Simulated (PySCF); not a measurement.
```xyz
7
charge 0, multiplicity 1
N    -1.1776    0.2382   -0.0145
Ge    0.4976   -0.4624    0.0007
Br    2.1663    1.1672   -0.0117
H    -1.4196    0.7912    0.8038
H    -1.4125    0.7685   -0.8497
H     0.6949   -1.2799   -1.2796
H     0.6878   -1.2472    1.3022
```

Describe the molecule in this file.

Formula BrGeH4N. Its SMILES string is `[NH2][GeH2][Br]`. This geometry has Cs symmetry. Coordination: 1 N trigonal pyramidal; 1 Ge tetrahedral.

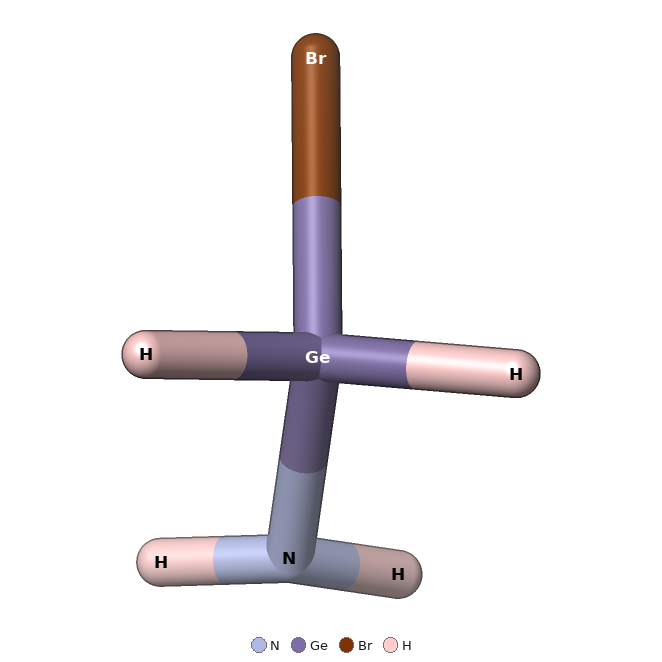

Source: calculation with PySCF.

The PySCF run behind this (7 atoms in its input) took 3.5 s on one thread of Arm Neoverse V2, with a peak memory of 0.43 GiB. The host was shared, so the time is rough.
